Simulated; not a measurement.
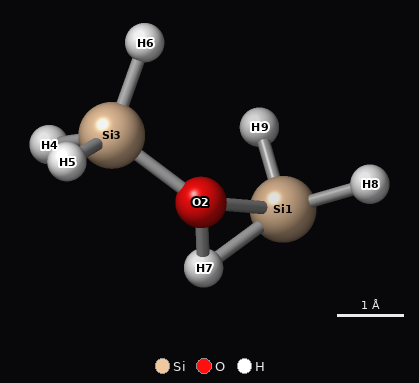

**Figure 1.** The input geometry (ball-and-stick view, seen at a tilt; atoms are numbered from 1 in the order of the input). Bond lengths as drawn: H–O 1.26 Å, H–Si 1.50 to 1.68 Å and O–Si 1.71 to 1.97 Å.

**Molecular dynamics, with input and output: Si2H6O (part 1 of 3)**

- system: Si2H6O
- method: RKS BLYP-D4/def2-SVP

It belongs to a series of runs on one base structure; here: dynamics from the highest image of the converged band. Figures and captions count atoms from 1; the log counts them from 0 in places.

**Input**
```yaml
crystal:
  periodic: [false, false, false]
  atoms:
    - { symbol: Si, position_ang: [0.238173, 0.083403, -0.534318] }
    - { symbol: O, position_ang: [0.627534, 0.045778, 1.391564] }
    - { symbol: Si, position_ang: [-0.31498, -0.558559, 2.688887] }
    - { symbol: H, position_ang: [-0.672974, -1.993761, 2.439275] }
    - { symbol: H, position_ang: [0.486437, -0.450288, 3.948057] }
    - { symbol: H, position_ang: [-1.558664, 0.272831, 2.770812] }
    - { symbol: H, position_ang: [1.263899, -0.658096, 0.564128] }
    - { symbol: H, position_ang: [0.207642, 1.571636, -0.827811] }
    - { symbol: H, position_ang: [-1.235468, -0.293643, -0.564292] }
basis:
  gaussian: { orbitals: def2-SVP }
hamiltonian:
  xc: blyp
  dispersion: d4
md:
  timestep: 0.5
  n_steps: 200
  ensemble: nve
  temperature: 100.0
  initial_velocities: maxwell_boltzmann
  seed: 11823
```

Run on 1 thread of Arm Neoverse N1, 24 GiB of memory available, shared host.

Command:
```bash
dft run input.yaml --threads 1 --pin off --max-ram 2048MiB --backend cpu --events-out ev --progress --plain --runs-dir out
```

**Output**
```
Engine: dft, aarch64-unknown-linux-gnu
Functional definition: BLYP
  parameter beta = 0.0042
  parameter a = 0.04918
  parameter b = 0.132
  parameter c = 0.2533
  parameter d = 0.349
  exchange = b88_x(beta = beta)
  correlation = lyp_c(a = a, b = b, c = c, d = d)
883 factors; their error is unknown
mean field evaluation 1: about -17885.1439 eV, gradient 5.4e1 eV
mean field evaluation 2: about -17832.2127 eV, gradient 1.6e2 eV
mean field evaluation 4: about -17890.3490 eV, gradient 1.2e1 eV
mean field evaluation 8: about -17890.9402 eV, gradient 1.9e-1 eV
mean field evaluation 16: about -17890.8712 eV, gradient 5.5e-5 eV
mean field -17890.87117589 eV, -657.4773888458 hartree, gradient 5.5e-5 eV, S^2 0.000000; 0 other end points of the search recorded, 0 dependent functions left out
the calculation of the forces begins
reference -17890.87152779 eV, -657.4774017782 hartree; 21, 21 occupied and 59, 59 virtual orbitals, 883 factors
md step     0: t =     0.00 fs  T =   100.0 K  F+E_penalty+E_count = -17891.23630980 eV  E_kin = 0.090482 eV  conserved = -17891.14582780 eV  (25 SCF iters)
these checks for a lower state are left out or cut short: starts, cluster_reference, orbital_swaps, neighbouring_geometries, increment
883 factors; their error is unknown
mean field -17890.86976155 eV, -657.4773368697 hartree, gradient 8.2e-6 eV, S^2 0.000000; 0 other end points of the search recorded, 0 dependent functions left out
the calculation of the forces begins
reference -17890.87011332 eV, -657.4773497972 hartree; 21, 21 occupied and 59, 59 virtual orbitals, 883 factors
md step     1: t =     0.50 fs  T =    98.7 K  F+E_penalty+E_count = -17891.23509503 eV  E_kin = 0.089277 eV  conserved = -17891.14581820 eV  (30 SCF iters)
[... from here on the SCF iterations and repeated set-up lines of each step are left out, up to the last step ...]
md step     2: t =     1.00 fs  T =    94.9 K  F+E_penalty+E_count = -17891.23165227 eV  E_kin = 0.085861 eV  conserved = -17891.14579173 eV  (30 SCF iters)
md step     3: t =     1.50 fs  T =    89.1 K  F+E_penalty+E_count = -17891.22640088 eV  E_kin = 0.080649 eV  conserved = -17891.14575209 eV  (31 SCF iters)
md step     4: t =     2.00 fs  T =    82.1 K  F+E_penalty+E_count = -17891.21996562 eV  E_kin = 0.074260 eV  conserved = -17891.14570555 eV  (30 SCF iters)
md step     5: t =     2.50 fs  T =    74.5 K  F+E_penalty+E_count = -17891.21308465 eV  E_kin = 0.067426 eV  conserved = -17891.14565830 eV  (30 SCF iters)
md step     6: t =     3.00 fs  T =    67.3 K  F+E_penalty+E_count = -17891.20650864 eV  E_kin = 0.060892 eV  conserved = -17891.14561658 eV  (31 SCF iters)
md step     7: t =     3.50 fs  T =    61.1 K  F+E_penalty+E_count = -17891.20090111 eV  E_kin = 0.055316 eV  conserved = -17891.14558557 eV  (23 SCF iters)
md step     8: t =     4.00 fs  T =    56.6 K  F+E_penalty+E_count = -17891.19675603 eV  E_kin = 0.051187 eV  conserved = -17891.14556872 eV  (23 SCF iters)
md step     9: t =     4.50 fs  T =    53.9 K  F+E_penalty+E_count = -17891.19434362 eV  E_kin = 0.048777 eV  conserved = -17891.14556704 eV  (21 SCF iters)
md step    10: t =     5.00 fs  T =    53.2 K  F+E_penalty+E_count = -17891.19369218 eV  E_kin = 0.048113 eV  conserved = -17891.14557942 eV  (22 SCF iters)
md step    11: t =     5.50 fs  T =    54.2 K  F+E_penalty+E_count = -17891.19460615 eV  E_kin = 0.049004 eV  conserved = -17891.14560259 eV  (30 SCF iters)
md step    12: t =     6.00 fs  T =    56.5 K  F+E_penalty+E_count = -17891.19671737 eV  E_kin = 0.051085 eV  conserved = -17891.14563194 eV  (30 SCF iters)
md step    13: t =     6.50 fs  T =    59.6 K  F+E_penalty+E_count = -17891.19955955 eV  E_kin = 0.053898 eV  conserved = -17891.14566196 eV  (30 SCF iters)
md step    14: t =     7.00 fs  T =    63.0 K  F+E_penalty+E_count = -17891.20265641 eV  E_kin = 0.056969 eV  conserved = -17891.14568755 eV  (30 SCF iters)
md step    15: t =     7.50 fs  T =    66.2 K  F+E_penalty+E_count = -17891.20560840 eV  E_kin = 0.059906 eV  conserved = -17891.14570272 eV  (30 SCF iters)
md step    16: t =     8.00 fs  T =    69.0 K  F+E_penalty+E_count = -17891.20817514 eV  E_kin = 0.062471 eV  conserved = -17891.14570462 eV  (30 SCF iters)
md step    17: t =     8.50 fs  T =    71.4 K  F+E_penalty+E_count = -17891.21033280 eV  E_kin = 0.064642 eV  conserved = -17891.14569082 eV  (27 SCF iters)
md step    18: t =     9.00 fs  T =    73.7 K  F+E_penalty+E_count = -17891.21231086 eV  E_kin = 0.066649 eV  conserved = -17891.14566165 eV  (30 SCF iters)
md step    19: t =     9.50 fs  T =    76.2 K  F+E_penalty+E_count = -17891.21459280 eV  E_kin = 0.068975 eV  conserved = -17891.14561794 eV  (31 SCF iters)
md step    20: t =    10.00 fs  T =    79.9 K  F+E_penalty+E_count = -17891.21788736 eV  E_kin = 0.072323 eV  conserved = -17891.14556478 eV  (30 SCF iters)
md step    21: t =    10.50 fs  T =    85.7 K  F+E_penalty+E_count = -17891.22305644 eV  E_kin = 0.077547 eV  conserved = -17891.14550921 eV  (29 SCF iters)
md step    22: t =    11.00 fs  T =    94.5 K  F+E_penalty+E_count = -17891.23100995 eV  E_kin = 0.085550 eV  conserved = -17891.14546016 eV  (29 SCF iters)
md step    23: t =    11.50 fs  T =   107.4 K  F+E_penalty+E_count = -17891.24257099 eV  E_kin = 0.097143 eV  conserved = -17891.14542749 eV  (29 SCF iters)
md step    24: t =    12.00 fs  T =   124.8 K  F+E_penalty+E_count = -17891.25832427 eV  E_kin = 0.112903 eV  conserved = -17891.14542149 eV  (28 SCF iters)
md step    25: t =    12.50 fs  T =   147.0 K  F+E_penalty+E_count = -17891.27846360 eV  E_kin = 0.133012 eV  conserved = -17891.14545141 eV  (27 SCF iters)
md step    26: t =    13.00 fs  T =   173.7 K  F+E_penalty+E_count = -17891.30266194 eV  E_kin = 0.157139 eV  conserved = -17891.14552285 eV  (27 SCF iters)
md step    27: t =    13.50 fs  T =   203.8 K  F+E_penalty+E_count = -17891.32999884 eV  E_kin = 0.184364 eV  conserved = -17891.14563474 eV  (27 SCF iters)
md step    28: t =    14.00 fs  T =   235.6 K  F+E_penalty+E_count = -17891.35899385 eV  E_kin = 0.213220 eV  conserved = -17891.14577377 eV  (27 SCF iters)
md step    29: t =    14.50 fs  T =   267.3 K  F+E_penalty+E_count = -17891.38781306 eV  E_kin = 0.241900 eV  conserved = -17891.14591305 eV  (27 SCF iters, 3 dispersion substeps)
md step    30: t =    15.00 fs  T =   297.0 K  F+E_penalty+E_count = -17891.41471574 eV  E_kin = 0.268707 eV  conserved = -17891.14600844 eV  (27 SCF iters, 3 dispersion substeps)
md step    31: t =    15.50 fs  T =   323.5 K  F+E_penalty+E_count = -17891.43868193 eV  E_kin = 0.292669 eV  conserved = -17891.14601326 eV  (27 SCF iters, 3 dispersion substeps)
md step    32: t =    16.00 fs  T =   347.2 K  F+E_penalty+E_count = -17891.46002322 eV  E_kin = 0.314109 eV  conserved = -17891.14591428 eV  (27 SCF iters, 3 dispersion substeps)
md step    33: t =    16.50 fs  T =   369.9 K  F+E_penalty+E_count = -17891.48048952 eV  E_kin = 0.334727 eV  conserved = -17891.14576220 eV  (27 SCF iters, 3 dispersion substeps)
md step    34: t =    17.00 fs  T =   394.3 K  F+E_penalty+E_count = -17891.50245578 eV  E_kin = 0.356789 eV  conserved = -17891.14566688 eV  (27 SCF iters, 3 dispersion substeps)
md step    35: t =    17.50 fs  T =   421.7 K  F+E_penalty+E_count = -17891.52732992 eV  E_kin = 0.381600 eV  conserved = -17891.14572995 eV  (28 SCF iters, 3 dispersion substeps)
md step    36: t =    18.00 fs  T =   451.1 K  F+E_penalty+E_count = -17891.55416469 eV  E_kin = 0.408209 eV  conserved = -17891.14595616 eV  (28 SCF iters, 3 dispersion substeps)
md step    37: t =    18.50 fs  T =   479.0 K  F+E_penalty+E_count = -17891.57965740 eV  E_kin = 0.433417 eV  conserved = -17891.14624033 eV  (26 SCF iters, 3 dispersion substeps)
md step    38: t =    19.00 fs  T =   501.0 K  F+E_penalty+E_count = -17891.59972640 eV  E_kin = 0.453286 eV  conserved = -17891.14643998 eV  (27 SCF iters, 3 dispersion substeps)
md step    39: t =    19.50 fs  T =   514.1 K  F+E_penalty+E_count = -17891.61161182 eV  E_kin = 0.465142 eV  conserved = -17891.14646969 eV  (27 SCF iters, 3 dispersion substeps)
md step    40: t =    20.00 fs  T =   518.1 K  F+E_penalty+E_count = -17891.61515935 eV  E_kin = 0.468824 eV  conserved = -17891.14633513 eV  (27 SCF iters, 3 dispersion substeps)
md step    41: t =    20.50 fs  T =   515.7 K  F+E_penalty+E_count = -17891.61275394 eV  E_kin = 0.466650 eV  conserved = -17891.14610441 eV  (27 SCF iters, 3 dispersion substeps)
md step    42: t =    21.00 fs  T =   511.1 K  F+E_penalty+E_count = -17891.60827577 eV  E_kin = 0.462413 eV  conserved = -17891.14586314 eV  (27 SCF iters, 3 dispersion substeps)
md step    43: t =    21.50 fs  T =   508.5 K  F+E_penalty+E_count = -17891.60575445 eV  E_kin = 0.460072 eV  conserved = -17891.14568291 eV  (28 SCF iters, 3 dispersion substeps)
md step    44: t =    22.00 fs  T =   511.3 K  F+E_penalty+E_count = -17891.60821526 eV  E_kin = 0.462606 eV  conserved = -17891.14560930 eV  (27 SCF iters, 3 dispersion substeps)
md step    45: t =    22.50 fs  T =   520.8 K  F+E_penalty+E_count = -17891.61692425 eV  E_kin = 0.471262 eV  conserved = -17891.14566254 eV  (27 SCF iters, 3 dispersion substeps)
md step    46: t =    23.00 fs  T =   536.3 K  F+E_penalty+E_count = -17891.63106573 eV  E_kin = 0.485232 eV  conserved = -17891.14583387 eV  (27 SCF iters, 3 dispersion substeps)
md step    47: t =    23.50 fs  T =   554.6 K  F+E_penalty+E_count = -17891.64788280 eV  E_kin = 0.501800 eV  conserved = -17891.14608324 eV  (27 SCF iters, 3 dispersion substeps)
md step    48: t =    24.00 fs  T =   571.4 K  F+E_penalty+E_count = -17891.66333630 eV  E_kin = 0.517002 eV  conserved = -17891.14633386 eV  (27 SCF iters, 3 dispersion substeps)
md step    49: t =    24.50 fs  T =   582.3 K  F+E_penalty+E_count = -17891.67333885 eV  E_kin = 0.526860 eV  conserved = -17891.14647929 eV  (28 SCF iters, 3 dispersion substeps)
md step    50: t =    25.00 fs  T =   584.7 K  F+E_penalty+E_count = -17891.67542886 eV  E_kin = 0.529013 eV  conserved = -17891.14641605 eV  (27 SCF iters, 3 dispersion substeps)
md step    51: t =    25.50 fs  T =   579.4 K  F+E_penalty+E_count = -17891.67032701 eV  E_kin = 0.524213 eV  conserved = -17891.14611358 eV  (27 SCF iters, 3 dispersion substeps)
md step    52: t =    26.00 fs  T =   571.0 K  F+E_penalty+E_count = -17891.66232869 eV  E_kin = 0.516644 eV  conserved = -17891.14568426 eV  (27 SCF iters, 3 dispersion substeps)
md step    53: t =    26.50 fs  T =   566.1 K  F+E_penalty+E_count = -17891.65759633 eV  E_kin = 0.512235 eV  conserved = -17891.14536144 eV  (28 SCF iters, 3 dispersion substeps)
md step    54: t =    27.00 fs  T =   569.6 K  F+E_penalty+E_count = -17891.66075240 eV  E_kin = 0.515404 eV  conserved = -17891.14534875 eV  (27 SCF iters, 3 dispersion substeps)
md step    55: t =    27.50 fs  T =   581.7 K  F+E_penalty+E_count = -17891.67196974 eV  E_kin = 0.526319 eV  conserved = -17891.14565114 eV  (28 SCF iters, 3 dispersion substeps)
md step    56: t =    28.00 fs  T =   597.7 K  F+E_penalty+E_count = -17891.68691163 eV  E_kin = 0.540841 eV  conserved = -17891.14607075 eV  (28 SCF iters, 3 dispersion substeps)
md step    57: t =    28.50 fs  T =   611.4 K  F+E_penalty+E_count = -17891.69957609 eV  E_kin = 0.553203 eV  conserved = -17891.14637273 eV  (26 SCF iters, 3 dispersion substeps)
md step    58: t =    29.00 fs  T =   618.1 K  F+E_penalty+E_count = -17891.70573245 eV  E_kin = 0.559293 eV  conserved = -17891.14643936 eV  (28 SCF iters, 3 dispersion substeps)
md step    59: t =    29.50 fs  T =   617.1 K  F+E_penalty+E_count = -17891.70469993 eV  E_kin = 0.558402 eV  conserved = -17891.14629841 eV  (28 SCF iters, 3 dispersion substeps)
md step    60: t =    30.00 fs  T =   611.1 K  F+E_penalty+E_count = -17891.69899644 eV  E_kin = 0.552945 eV  conserved = -17891.14605183 eV  (28 SCF iters, 3 dispersion substeps)
md step    61: t =    30.50 fs  T =   604.5 K  F+E_penalty+E_count = -17891.69279086 eV  E_kin = 0.546985 eV  conserved = -17891.14580618 eV  (28 SCF iters, 3 dispersion substeps)
md step    62: t =    31.00 fs  T =   601.9 K  F+E_penalty+E_count = -17891.69021799 eV  E_kin = 0.544580 eV  conserved = -17891.14563768 eV  (28 SCF iters, 3 dispersion substeps)
md step    63: t =    31.50 fs  T =   606.2 K  F+E_penalty+E_count = -17891.69412603 eV  E_kin = 0.548538 eV  conserved = -17891.14558787 eV  (28 SCF iters, 3 dispersion substeps)
md step    64: t =    32.00 fs  T =   618.6 K  F+E_penalty+E_count = -17891.70536922 eV  E_kin = 0.559700 eV  conserved = -17891.14566947 eV  (28 SCF iters, 3 dispersion substeps)
md step    65: t =    32.50 fs  T =   637.4 K  F+E_penalty+E_count = -17891.72258291 eV  E_kin = 0.576714 eV  conserved = -17891.14586940 eV  (28 SCF iters, 3 dispersion substeps)
md step    66: t =    33.00 fs  T =   659.0 K  F+E_penalty+E_count = -17891.74240678 eV  E_kin = 0.596265 eV  conserved = -17891.14614202 eV  (28 SCF iters, 3 dispersion substeps)
md step    67: t =    33.50 fs  T =   678.4 K  F+E_penalty+E_count = -17891.76022621 eV  E_kin = 0.613821 eV  conserved = -17891.14640559 eV  (28 SCF iters, 3 dispersion substeps)
md step    68: t =    34.00 fs  T =   690.7 K  F+E_penalty+E_count = -17891.77149256 eV  E_kin = 0.624944 eV  conserved = -17891.14654860 eV  (28 SCF iters, 3 dispersion substeps)
md step    69: t =    34.50 fs  T =   693.0 K  F+E_penalty+E_count = -17891.77346717 eV  E_kin = 0.626996 eV  conserved = -17891.14647121 eV  (28 SCF iters, 3 dispersion substeps)
md step    70: t =    35.00 fs  T =   685.8 K  F+E_penalty+E_count = -17891.76672004 eV  E_kin = 0.620556 eV  conserved = -17891.14616432 eV  (28 SCF iters, 3 dispersion substeps)
md step    71: t =    35.50 fs  T =   673.6 K  F+E_penalty+E_count = -17891.75524240 eV  E_kin = 0.609473 eV  conserved = -17891.14576936 eV  (28 SCF iters, 3 dispersion substeps)
md step    72: t =    36.00 fs  T =   661.9 K  F+E_penalty+E_count = -17891.74439083 eV  E_kin = 0.598866 eV  conserved = -17891.14552477 eV  (28 SCF iters, 3 dispersion substeps)
md step    73: t =    36.50 fs  T =   654.2 K  F+E_penalty+E_count = -17891.73750264 eV  E_kin = 0.591913 eV  conserved = -17891.14558981 eV  (28 SCF iters, 3 dispersion substeps)
md step    74: t =    37.00 fs  T =   649.6 K  F+E_penalty+E_count = -17891.73366495 eV  E_kin = 0.587761 eV  conserved = -17891.14590402 eV  (28 SCF iters, 3 dispersion substeps)
md step    75: t =    37.50 fs  T =   643.6 K  F+E_penalty+E_count = -17891.72856412 eV  E_kin = 0.582322 eV  conserved = -17891.14624251 eV  (28 SCF iters, 3 dispersion substeps)
md step    76: t =    38.00 fs  T =   631.4 K  F+E_penalty+E_count = -17891.71766219 eV  E_kin = 0.571261 eV  conserved = -17891.14640157 eV  (27 SCF iters, 3 dispersion substeps)
md step    77: t =    38.50 fs  T =   610.9 K  F+E_penalty+E_count = -17891.69912114 eV  E_kin = 0.552798 eV  conserved = -17891.14632288 eV  (28 SCF iters, 3 dispersion substeps)
md step    78: t =    39.00 fs  T =   584.2 K  F+E_penalty+E_count = -17891.67468254 eV  E_kin = 0.528607 eV  conserved = -17891.14607599 eV  (28 SCF iters, 3 dispersion substeps)
md step    79: t =    39.50 fs  T =   555.8 K  F+E_penalty+E_count = -17891.64863364 eV  E_kin = 0.502855 eV  conserved = -17891.14577831 eV  (28 SCF iters, 3 dispersion substeps)
md step    80: t =    40.00 fs  T =   531.0 K  F+E_penalty+E_count = -17891.62598578 eV  E_kin = 0.480452 eV  conserved = -17891.14553414 eV  (28 SCF iters, 3 dispersion substeps)
md step    81: t =    40.50 fs  T =   514.4 K  F+E_penalty+E_count = -17891.61081465 eV  E_kin = 0.465404 eV  conserved = -17891.14541026 eV  (28 SCF iters, 3 dispersion substeps)
md step    82: t =    41.00 fs  T =   508.1 K  F+E_penalty+E_count = -17891.60516624 eV  E_kin = 0.459730 eV  conserved = -17891.14543585 eV  (28 SCF iters, 3 dispersion substeps)
md step    83: t =    41.50 fs  T =   511.7 K  F+E_penalty+E_count = -17891.60856897 eV  E_kin = 0.462962 eV  conserved = -17891.14560688 eV  (28 SCF iters, 3 dispersion substeps)
md step    84: t =    42.00 fs  T =   521.9 K  F+E_penalty+E_count = -17891.61811975 eV  E_kin = 0.472239 eV  conserved = -17891.14588067 eV  (28 SCF iters, 3 dispersion substeps)
md step    85: t =    42.50 fs  T =   533.8 K  F+E_penalty+E_count = -17891.62920208 eV  E_kin = 0.483032 eV  conserved = -17891.14617009 eV  (27 SCF iters, 3 dispersion substeps)
md step    86: t =    43.00 fs  T =   542.2 K  F+E_penalty+E_count = -17891.63691022 eV  E_kin = 0.490562 eV  conserved = -17891.14634850 eV  (28 SCF iters, 3 dispersion substeps)
md step    87: t =    43.50 fs  T =   543.5 K  F+E_penalty+E_count = -17891.63803417 eV  E_kin = 0.491739 eV  conserved = -17891.14629529 eV  (28 SCF iters, 3 dispersion substeps)
md step    88: t =    44.00 fs  T =   538.1 K  F+E_penalty+E_count = -17891.63287694 eV  E_kin = 0.486891 eV  conserved = -17891.14598623 eV  (28 SCF iters, 3 dispersion substeps)
```

Time and hardware: the BLYP-D4/def2-SVP dynamics run behind this (9 atoms in its input) took 11 min of wall time on one thread of Arm Neoverse N1. The machine was shared, and the program was a development build.
